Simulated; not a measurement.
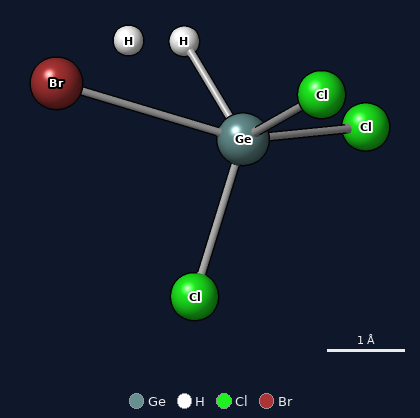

*The structure as given in the input (ball-and-stick view, seen at a tilt). Sticks mark near contacts.*

Bond lengths as drawn: Br–Ge 2.73 Å, Cl–Ge 2.15 to 2.19 Å and Ge–H 1.80 Å.

**Molecular dynamics, with input and output: GeH2BrCl3 (part 1 of 5)**

GeH2BrCl3, computed with RKS B3LYP/def2-SVP.

It belongs to a series of runs on one base structure; here: dynamics from the highest image of the converged band.

## Input
```yaml
crystal:
  periodic: [false, false, false]
  atoms:
    - { symbol: Ge, position_ang: [-0.293867, 1.0e-06, -0.07089] }
    - { symbol: H, position_ang: [0.000623, -2.0e-06, 1.706823] }
    - { symbol: Cl, position_ang: [1.899176, 3.0e-06, -0.1432] }
    - { symbol: Cl, position_ang: [-0.775389, 1.85449, -1.052133] }
    - { symbol: Cl, position_ang: [-0.775384, -1.854486, -1.052139] }
    - { symbol: Br, position_ang: [-2.662107, 0.0, 1.290796] }
    - { symbol: H, position_ang: [-0.913754, -5.0e-06, 1.846444] }
basis:
  gaussian: { orbitals: def2-SVP }
hamiltonian:
  xc: b3lyp
md:
  timestep: 0.5
  n_steps: 200
  ensemble: nve
  temperature: 300.0
  initial_velocities: maxwell_boltzmann
  seed: 6098
```

Hardware: 4 threads of Arm Neoverse V1, 24 GiB of memory available, shared host.

Command:
```bash
dft run input.yaml --threads 4 --pin off --max-ram 5120MiB --backend cpu --events-out ev --progress --plain --runs-dir out
```

## The program's output
```
Engine: dft, aarch64-unknown-linux-gnu
Functional definition: B3LYP
  parameter a0 = 0.2
  parameter ax = 0.72
  parameter ac = 0.81
  exchange = (1 - a0 - ax)*slater_x + ax*b88_x + a0*exact_x
  correlation = (1 - ac)*vwn_rpa_c + ac*lyp_c
1284 factors; integrals over basis functions are off by at most 4.1e-4 eV
mean field evaluation 1: about -164140.4924 eV, gradient 2.9e1 eV
mean field evaluation 2: about -164136.8198 eV, gradient 5.0e1 eV
mean field evaluation 4: about -164142.2554 eV, gradient 1.8e0 eV
mean field evaluation 8: about -164142.2773 eV, gradient 9.5e-2 eV
mean field evaluation 16: about -164142.2773 eV, gradient 7.1e-5 eV
mean field -164142.27727659 eV, -6032.1174302832 hartree, gradient 7.1e-5 eV, S^2 0.000000; 0 other end points of the search recorded, 0 dependent functions left out
the calculation of the forces begins
reference -164142.27753835 eV, -6032.1174399026 hartree; 60, 60 occupied and 68, 68 virtual orbitals, 1284 factors
md step     0: t =     0.00 fs  T =   300.0 K  F+E_penalty+E_count = -164142.27727659 eV  E_kin = 0.193890 eV  conserved = -164142.08338660 eV  (27 SCF iters)
these checks for a lower state are left out or cut short: starts, cluster_reference, orbital_swaps, neighbouring_geometries, increment
1284 factors; integrals over basis functions are off by at most 4.1e-4 eV
mean field -164142.27656371 eV, -6032.1174040853 hartree, gradient 2.5e-5 eV, S^2 0.000000; 0 other end points of the search recorded, 0 dependent functions left out
the calculation of the forces begins
reference -164142.27682554 eV, -6032.1174137072 hartree; 60, 60 occupied and 68, 68 virtual orbitals, 1284 factors
md step     1: t =     0.50 fs  T =   298.9 K  F+E_penalty+E_count = -164142.27656371 eV  E_kin = 0.193178 eV  conserved = -164142.08338575 eV  (27 SCF iters)
[... from here on the SCF iterations and repeated set-up lines of each step are left out, up to the last step ...]
md step     2: t =     1.00 fs  T =   295.8 K  F+E_penalty+E_count = -164142.27454201 eV  E_kin = 0.191164 eV  conserved = -164142.08337782 eV  (27 SCF iters)
md step     3: t =     1.50 fs  T =   290.9 K  F+E_penalty+E_count = -164142.27134963 eV  E_kin = 0.187986 eV  conserved = -164142.08336339 eV  (27 SCF iters)
md step     4: t =     2.00 fs  T =   284.5 K  F+E_penalty+E_count = -164142.26722666 eV  E_kin = 0.183883 eV  conserved = -164142.08334380 eV  (27 SCF iters)
md step     5: t =     2.50 fs  T =   277.2 K  F+E_penalty+E_count = -164142.26249279 eV  E_kin = 0.179172 eV  conserved = -164142.08332034 eV  (26 SCF iters)
md step     6: t =     3.00 fs  T =   269.6 K  F+E_penalty+E_count = -164142.25751877 eV  E_kin = 0.174222 eV  conserved = -164142.08329658 eV  (27 SCF iters)
md step     7: t =     3.50 fs  T =   262.1 K  F+E_penalty+E_count = -164142.25268631 eV  E_kin = 0.169412 eV  conserved = -164142.08327422 eV  (27 SCF iters)
md step     8: t =     4.00 fs  T =   255.5 K  F+E_penalty+E_count = -164142.24835330 eV  E_kin = 0.165098 eV  conserved = -164142.08325552 eV  (26 SCF iters)
md step     9: t =     4.50 fs  T =   250.0 K  F+E_penalty+E_count = -164142.24481761 eV  E_kin = 0.161575 eV  conserved = -164142.08324211 eV  (26 SCF iters)
md step    10: t =     5.00 fs  T =   246.1 K  F+E_penalty+E_count = -164142.24228806 eV  E_kin = 0.159052 eV  conserved = -164142.08323613 eV  (26 SCF iters)
md step    11: t =     5.50 fs  T =   243.9 K  F+E_penalty+E_count = -164142.24086020 eV  E_kin = 0.157622 eV  conserved = -164142.08323801 eV  (27 SCF iters)
md step    12: t =     6.00 fs  T =   243.3 K  F+E_penalty+E_count = -164142.24050654 eV  E_kin = 0.157259 eV  conserved = -164142.08324785 eV  (27 SCF iters)
md step    13: t =     6.50 fs  T =   244.2 K  F+E_penalty+E_count = -164142.24108002 eV  E_kin = 0.157816 eV  conserved = -164142.08326414 eV  (27 SCF iters)
md step    14: t =     7.00 fs  T =   246.1 K  F+E_penalty+E_count = -164142.24234038 eV  E_kin = 0.159057 eV  conserved = -164142.08328378 eV  (27 SCF iters)
md step    15: t =     7.50 fs  T =   248.7 K  F+E_penalty+E_count = -164142.24400692 eV  E_kin = 0.160705 eV  conserved = -164142.08330192 eV  (27 SCF iters)
md step    16: t =     8.00 fs  T =   251.5 K  F+E_penalty+E_count = -164142.24583918 eV  E_kin = 0.162527 eV  conserved = -164142.08331179 eV  (27 SCF iters)
md step    17: t =     8.50 fs  T =   254.4 K  F+E_penalty+E_count = -164142.24773840 eV  E_kin = 0.164431 eV  conserved = -164142.08330693 eV  (27 SCF iters)
md step    18: t =     9.00 fs  T =   257.7 K  F+E_penalty+E_count = -164142.24984094 eV  E_kin = 0.166557 eV  conserved = -164142.08328395 eV  (27 SCF iters)
md step    19: t =     9.50 fs  T =   262.0 K  F+E_penalty+E_count = -164142.25256013 eV  E_kin = 0.169314 eV  conserved = -164142.08324585 eV  (27 SCF iters)
md step    20: t =    10.00 fs  T =   268.2 K  F+E_penalty+E_count = -164142.25652790 eV  E_kin = 0.173324 eV  conserved = -164142.08320375 eV  (29 SCF iters)
md step    21: t =    10.50 fs  T =   277.3 K  F+E_penalty+E_count = -164142.26241698 eV  E_kin = 0.179243 eV  conserved = -164142.08317414 eV  (27 SCF iters)
md step    22: t =    11.00 fs  T =   290.1 K  F+E_penalty+E_count = -164142.27068962 eV  E_kin = 0.187518 eV  conserved = -164142.08317125 eV  (27 SCF iters)
md step    23: t =    11.50 fs  T =   306.7 K  F+E_penalty+E_count = -164142.28138642 eV  E_kin = 0.198188 eV  conserved = -164142.08319853 eV  (27 SCF iters)
md step    24: t =    12.00 fs  T =   326.2 K  F+E_penalty+E_count = -164142.29408050 eV  E_kin = 0.210835 eV  conserved = -164142.08324556 eV  (27 SCF iters)
md step    25: t =    12.50 fs  T =   347.8 K  F+E_penalty+E_count = -164142.30804638 eV  E_kin = 0.224755 eV  conserved = -164142.08329113 eV  (27 SCF iters)
md step    26: t =    13.00 fs  T =   370.2 K  F+E_penalty+E_count = -164142.32258182 eV  E_kin = 0.239267 eV  conserved = -164142.08331456 eV  (32 SCF iters)
md step    27: t =    13.50 fs  T =   393.1 K  F+E_penalty+E_count = -164142.33733152 eV  E_kin = 0.254028 eV  conserved = -164142.08330317 eV  (32 SCF iters)
md step    28: t =    14.00 fs  T =   416.6 K  F+E_penalty+E_count = -164142.35248216 eV  E_kin = 0.269225 eV  conserved = -164142.08325742 eV  (31 SCF iters)
md step    29: t =    14.50 fs  T =   441.9 K  F+E_penalty+E_count = -164142.36875945 eV  E_kin = 0.285570 eV  conserved = -164142.08318929 eV  (32 SCF iters)
md step    30: t =    15.00 fs  T =   470.6 K  F+E_penalty+E_count = -164142.38724063 eV  E_kin = 0.304121 eV  conserved = -164142.08311983 eV  (31 SCF iters)
md step    31: t =    15.50 fs  T =   504.3 K  F+E_penalty+E_count = -164142.40903057 eV  E_kin = 0.325956 eV  conserved = -164142.08307414 eV  (31 SCF iters)
md step    32: t =    16.00 fs  T =   544.3 K  F+E_penalty+E_count = -164142.43487232 eV  E_kin = 0.351795 eV  conserved = -164142.08307728 eV  (31 SCF iters)
md step    33: t =    16.50 fs  T =   590.5 K  F+E_penalty+E_count = -164142.46477384 eV  E_kin = 0.381628 eV  conserved = -164142.08314567 eV  (31 SCF iters)
md step    34: t =    17.00 fs  T =   641.4 K  F+E_penalty+E_count = -164142.49778198 eV  E_kin = 0.414506 eV  conserved = -164142.08327569 eV  (31 SCF iters)
md step    35: t =    17.50 fs  T =   694.2 K  F+E_penalty+E_count = -164142.53208355 eV  E_kin = 0.448653 eV  conserved = -164142.08343020 eV  (31 SCF iters)
md step    36: t =    18.00 fs  T =   745.9 K  F+E_penalty+E_count = -164142.56560938 eV  E_kin = 0.482071 eV  conserved = -164142.08353809 eV  (31 SCF iters)
md step    37: t =    18.50 fs  T =   794.6 K  F+E_penalty+E_count = -164142.59710607 eV  E_kin = 0.513581 eV  conserved = -164142.08352552 eV  (31 SCF iters)
md step    38: t =    19.00 fs  T =   841.4 K  F+E_penalty+E_count = -164142.62716874 eV  E_kin = 0.543789 eV  conserved = -164142.08337952 eV  (31 SCF iters)
md step    39: t =    19.50 fs  T =   889.8 K  F+E_penalty+E_count = -164142.65829247 eV  E_kin = 0.575092 eV  conserved = -164142.08320066 eV  (32 SCF iters)
md step    40: t =    20.00 fs  T =   944.1 K  F+E_penalty+E_count = -164142.69330401 eV  E_kin = 0.610156 eV  conserved = -164142.08314781 eV  (30 SCF iters)
md step    41: t =    20.50 fs  T =  1005.3 K  F+E_penalty+E_count = -164142.73300853 eV  E_kin = 0.649711 eV  conserved = -164142.08329764 eV  (31 SCF iters)
md step    42: t =    21.00 fs  T =  1070.0 K  F+E_penalty+E_count = -164142.77509958 eV  E_kin = 0.691539 eV  conserved = -164142.08356027 eV  (32 SCF iters)
md step    43: t =    21.50 fs  T =  1132.2 K  F+E_penalty+E_count = -164142.81551204 eV  E_kin = 0.731751 eV  conserved = -164142.08376123 eV  (32 SCF iters)
md step    44: t =    22.00 fs  T =  1187.2 K  F+E_penalty+E_count = -164142.85104657 eV  E_kin = 0.767259 eV  conserved = -164142.08378804 eV  (32 SCF iters)
md step    45: t =    22.50 fs  T =  1233.9 K  F+E_penalty+E_count = -164142.88110828 eV  E_kin = 0.797452 eV  conserved = -164142.08365585 eV  (32 SCF iters)
md step    46: t =    23.00 fs  T =  1275.1 K  F+E_penalty+E_count = -164142.90757290 eV  E_kin = 0.824112 eV  conserved = -164142.08346060 eV  (32 SCF iters)
md step    47: t =    23.50 fs  T =  1315.3 K  F+E_penalty+E_count = -164142.93336407 eV  E_kin = 0.850057 eV  conserved = -164142.08330753 eV  (32 SCF iters)
md step    48: t =    24.00 fs  T =  1357.8 K  F+E_penalty+E_count = -164142.96080087 eV  E_kin = 0.877533 eV  conserved = -164142.08326819 eV  (32 SCF iters)
md step    49: t =    24.50 fs  T =  1403.5 K  F+E_penalty+E_count = -164142.99044872 eV  E_kin = 0.907087 eV  conserved = -164142.08336222 eV  (31 SCF iters)
md step    50: t =    25.00 fs  T =  1450.2 K  F+E_penalty+E_count = -164143.02080749 eV  E_kin = 0.937256 eV  conserved = -164142.08355105 eV  (33 SCF iters)
md step    51: t =    25.50 fs  T =  1493.4 K  F+E_penalty+E_count = -164143.04894730 eV  E_kin = 0.965206 eV  conserved = -164142.08374081 eV  (32 SCF iters)
md step    52: t =    26.00 fs  T =  1529.0 K  F+E_penalty+E_count = -164143.07201309 eV  E_kin = 0.988205 eV  conserved = -164142.08380854 eV  (33 SCF iters)
md step    53: t =    26.50 fs  T =  1555.7 K  F+E_penalty+E_count = -164143.08910065 eV  E_kin = 1.005426 eV  conserved = -164142.08367477 eV  (32 SCF iters)
md step    54: t =    27.00 fs  T =  1576.6 K  F+E_penalty+E_count = -164143.10235863 eV  E_kin = 1.018960 eV  conserved = -164142.08339833 eV  (32 SCF iters)
md step    55: t =    27.50 fs  T =  1598.1 K  F+E_penalty+E_count = -164143.11600844 eV  E_kin = 1.032833 eV  conserved = -164142.08317538 eV  (31 SCF iters)
md step    56: t =    28.00 fs  T =  1624.9 K  F+E_penalty+E_count = -164143.13337658 eV  E_kin = 1.050190 eV  conserved = -164142.08318704 eV  (32 SCF iters)
md step    57: t =    28.50 fs  T =  1656.9 K  F+E_penalty+E_count = -164143.15424369 eV  E_kin = 1.070827 eV  conserved = -164142.08341700 eV  (32 SCF iters)
md step    58: t =    29.00 fs  T =  1688.7 K  F+E_penalty+E_count = -164143.17508711 eV  E_kin = 1.091419 eV  conserved = -164142.08366822 eV  (32 SCF iters)
md step    59: t =    29.50 fs  T =  1714.7 K  F+E_penalty+E_count = -164143.19198015 eV  E_kin = 1.108223 eV  conserved = -164142.08375689 eV  (29 SCF iters)
md step    60: t =    30.00 fs  T =  1732.6 K  F+E_penalty+E_count = -164143.20339621 eV  E_kin = 1.119750 eV  conserved = -164142.08364641 eV  (33 SCF iters)
md step    61: t =    30.50 fs  T =  1744.4 K  F+E_penalty+E_count = -164143.21086339 eV  E_kin = 1.127435 eV  conserved = -164142.08342831 eV  (32 SCF iters)
md step    62: t =    31.00 fs  T =  1755.3 K  F+E_penalty+E_count = -164143.21764789 eV  E_kin = 1.134419 eV  conserved = -164142.08322888 eV  (33 SCF iters)
md step    63: t =    31.50 fs  T =  1769.5 K  F+E_penalty+E_count = -164143.22680214 eV  E_kin = 1.143660 eV  conserved = -164142.08314214 eV  (27 SCF iters)
md step    64: t =    32.00 fs  T =  1789.3 K  F+E_penalty+E_count = -164143.23965477 eV  E_kin = 1.156451 eV  conserved = -164142.08320368 eV  (28 SCF iters)
md step    65: t =    32.50 fs  T =  1813.2 K  F+E_penalty+E_count = -164143.25522561 eV  E_kin = 1.171840 eV  conserved = -164142.08338573 eV  (27 SCF iters)
md step    66: t =    33.00 fs  T =  1836.7 K  F+E_penalty+E_count = -164143.27068452 eV  E_kin = 1.187085 eV  conserved = -164142.08359976 eV  (27 SCF iters)
md step    67: t =    33.50 fs  T =  1855.3 K  F+E_penalty+E_count = -164143.28278462 eV  E_kin = 1.199068 eV  conserved = -164142.08371704 eV  (32 SCF iters)
md step    68: t =    34.00 fs  T =  1866.3 K  F+E_penalty+E_count = -164143.28984944 eV  E_kin = 1.206214 eV  conserved = -164142.08363566 eV  (32 SCF iters)
md step    69: t =    34.50 fs  T =  1872.0 K  F+E_penalty+E_count = -164143.29324986 eV  E_kin = 1.209871 eV  conserved = -164142.08337881 eV  (26 SCF iters)
md step    70: t =    35.00 fs  T =  1878.1 K  F+E_penalty+E_count = -164143.29696167 eV  E_kin = 1.213838 eV  conserved = -164142.08312319 eV  (26 SCF iters)
md step    71: t =    35.50 fs  T =  1890.4 K  F+E_penalty+E_count = -164143.30484801 eV  E_kin = 1.221770 eV  conserved = -164142.08307835 eV  (26 SCF iters)
md step    72: t =    36.00 fs  T =  1909.8 K  F+E_penalty+E_count = -164143.31757143 eV  E_kin = 1.234289 eV  conserved = -164142.08328223 eV  (25 SCF iters)
md step    73: t =    36.50 fs  T =  1931.7 K  F+E_penalty+E_count = -164143.33204679 eV  E_kin = 1.248487 eV  conserved = -164142.08355995 eV  (25 SCF iters)
md step    74: t =    37.00 fs  T =  1950.0 K  F+E_penalty+E_count = -164143.34400008 eV  E_kin = 1.260297 eV  conserved = -164142.08370260 eV  (33 SCF iters)
md step    75: t =    37.50 fs  T =  1961.1 K  F+E_penalty+E_count = -164143.35112530 eV  E_kin = 1.267490 eV  conserved = -164142.08363541 eV  (32 SCF iters)
md step    76: t =    38.00 fs  T =  1966.4 K  F+E_penalty+E_count = -164143.35430413 eV  E_kin = 1.270872 eV  conserved = -164142.08343183 eV  (24 SCF iters)
md step    77: t =    38.50 fs  T =  1970.2 K  F+E_penalty+E_count = -164143.35658774 eV  E_kin = 1.273367 eV  conserved = -164142.08322050 eV  (24 SCF iters)
md step    78: t =    39.00 fs  T =  1977.6 K  F+E_penalty+E_count = -164143.36122514 eV  E_kin = 1.278118 eV  conserved = -164142.08310740 eV  (24 SCF iters)
md step    79: t =    39.50 fs  T =  1991.1 K  F+E_penalty+E_count = -164143.36996967 eV  E_kin = 1.286827 eV  conserved = -164142.08314227 eV  (26 SCF iters)
md step    80: t =    40.00 fs  T =  2009.8 K  F+E_penalty+E_count = -164143.38227099 eV  E_kin = 1.298961 eV  conserved = -164142.08330996 eV  (28 SCF iters)
md step    81: t =    40.50 fs  T =  2030.0 K  F+E_penalty+E_count = -164143.39552730 eV  E_kin = 1.311996 eV  conserved = -164142.08353163 eV  (25 SCF iters)
md step    82: t =    41.00 fs  T =  2046.5 K  F+E_penalty+E_count = -164143.40636109 eV  E_kin = 1.322679 eV  conserved = -164142.08368181 eV  (24 SCF iters)
md step    83: t =    41.50 fs  T =  2056.2 K  F+E_penalty+E_count = -164143.41257829 eV  E_kin = 1.328933 eV  conserved = -164142.08364553 eV  (25 SCF iters)
md step    84: t =    42.00 fs  T =  2060.1 K  F+E_penalty+E_count = -164143.41487014 eV  E_kin = 1.331456 eV  conserved = -164142.08341444 eV  (24 SCF iters)
md step    85: t =    42.50 fs  T =  2063.6 K  F+E_penalty+E_count = -164143.41683667 eV  E_kin = 1.333696 eV  conserved = -164142.08314091 eV  (24 SCF iters)
md step    86: t =    43.00 fs  T =  2072.7 K  F+E_penalty+E_count = -164143.42262477 eV  E_kin = 1.339579 eV  conserved = -164142.08304607 eV  (25 SCF iters)
md step    87: t =    43.50 fs  T =  2089.5 K  F+E_penalty+E_count = -164143.43365410 eV  E_kin = 1.350442 eV  conserved = -164142.08321241 eV  (25 SCF iters)
md step    88: t =    44.00 fs  T =  2110.4 K  F+E_penalty+E_count = -164143.44741972 eV  E_kin = 1.363923 eV  conserved = -164142.08349683 eV  (24 SCF iters)
md step    89: t =    44.50 fs  T =  2128.9 K  F+E_penalty+E_count = -164143.45958904 eV  E_kin = 1.375911 eV  conserved = -164142.08367804 eV  (25 SCF iters)
md step    90: t =    45.00 fs  T =  2140.9 K  F+E_penalty+E_count = -164143.46730158 eV  E_kin = 1.383652 eV  conserved = -164142.08364943 eV  (24 SCF iters)
md step    91: t =    45.50 fs  T =  2146.7 K  F+E_penalty+E_count = -164143.47085621 eV  E_kin = 1.387394 eV  conserved = -164142.08346263 eV  (24 SCF iters)
md step    92: t =    46.00 fs  T =  2150.4 K  F+E_penalty+E_count = -164143.47303815 eV  E_kin = 1.389794 eV  conserved = -164142.08324427 eV  (24 SCF iters)
md step    93: t =    46.50 fs  T =  2157.0 K  F+E_penalty+E_count = -164143.47720585 eV  E_kin = 1.394097 eV  conserved = -164142.08310856 eV  (24 SCF iters)
md step    94: t =    47.00 fs  T =  2169.8 K  F+E_penalty+E_count = -164143.48547469 eV  E_kin = 1.402358 eV  conserved = -164142.08311644 eV  (23 SCF iters)
md step    95: t =    47.50 fs  T =  2188.5 K  F+E_penalty+E_count = -164143.49772396 eV  E_kin = 1.414460 eV  conserved = -164142.08326423 eV  (23 SCF iters)
md step    96: t =    48.00 fs  T =  2209.8 K  F+E_penalty+E_count = -164143.51165470 eV  E_kin = 1.428169 eV  conserved = -164142.08348540 eV  (24 SCF iters)
md step    97: t =    48.50 fs  T =  2228.4 K  F+E_penalty+E_count = -164143.52388009 eV  E_kin = 1.440220 eV  conserved = -164142.08366012 eV  (24 SCF iters)
md step    98: t =    49.00 fs  T =  2240.7 K  F+E_penalty+E_count = -164143.53180208 eV  E_kin = 1.448136 eV  conserved = -164142.08366593 eV  (24 SCF iters)
md step    99: t =    49.50 fs  T =  2246.6 K  F+E_penalty+E_count = -164143.53546318 eV  E_kin = 1.451997 eV  conserved = -164142.08346623 eV  (24 SCF iters)
md step   100: t =    50.00 fs  T =  2251.0 K  F+E_penalty+E_count = -164143.53800000 eV  E_kin = 1.454816 eV  conserved = -164142.08318363 eV  (24 SCF iters)
md step   101: t =    50.50 fs  T =  2260.0 K  F+E_penalty+E_count = -164143.54370554 eV  E_kin = 1.460663 eV  conserved = -164142.08304221 eV  (24 SCF iters)
md step   102: t =    51.00 fs  T =  2276.9 K  F+E_penalty+E_count = -164143.55470125 eV  E_kin = 1.471536 eV  conserved = -164142.08316537 eV  (23 SCF iters)
md step   103: t =    51.50 fs  T =  2298.8 K  F+E_penalty+E_count = -164143.56914388 eV  E_kin = 1.485697 eV  conserved = -164142.08344681 eV  (24 SCF iters)
md step   104: t =    52.00 fs  T =  2319.5 K  F+E_penalty+E_count = -164143.58277425 eV  E_kin = 1.499113 eV  conserved = -164142.08366157 eV  (26 SCF iters)
md step   105: t =    52.50 fs  T =  2334.2 K  F+E_penalty+E_count = -164143.59224395 eV  E_kin = 1.508570 eV  conserved = -164142.08367386 eV  (24 SCF iters)
md step   106: t =    53.00 fs  T =  2342.2 K  F+E_penalty+E_count = -164143.59724070 eV  E_kin = 1.513732 eV  conserved = -164142.08350895 eV  (24 SCF iters)
md step   107: t =    53.50 fs  T =  2347.1 K  F+E_penalty+E_count = -164143.60020986 eV  E_kin = 1.516923 eV  conserved = -164142.08328713 eV  (24 SCF iters)
md step   108: t =    54.00 fs  T =  2354.1 K  F+E_penalty+E_count = -164143.60455571 eV  E_kin = 1.521426 eV  conserved = -164142.08313003 eV  (24 SCF iters)
md step   109: t =    54.50 fs  T =  2366.7 K  F+E_penalty+E_count = -164143.61272649 eV  E_kin = 1.529617 eV  conserved = -164142.08310961 eV  (24 SCF iters)
md step   110: t =    55.00 fs  T =  2385.6 K  F+E_penalty+E_count = -164143.62503948 eV  E_kin = 1.541804 eV  conserved = -164142.08323532 eV  (24 SCF iters)
md step   111: t =    55.50 fs  T =  2407.7 K  F+E_penalty+E_count = -164143.63953451 eV  E_kin = 1.556083 eV  conserved = -164142.08345130 eV  (24 SCF iters)
md step   112: t =    56.00 fs  T =  2428.0 K  F+E_penalty+E_count = -164143.65288451 eV  E_kin = 1.569238 eV  conserved = -164142.08364612 eV  (24 SCF iters)
md step   113: t =    56.50 fs  T =  2442.3 K  F+E_penalty+E_count = -164143.66216675 eV  E_kin = 1.578476 eV  conserved = -164142.08369077 eV  (24 SCF iters)
```

Timing: the B3LYP/def2-SVP dynamics run behind this (7 atoms in its input) took 10 min (wall time) on 4 threads of Arm Neoverse V1. The machine was shared, so the time is rough. The program was a development build.
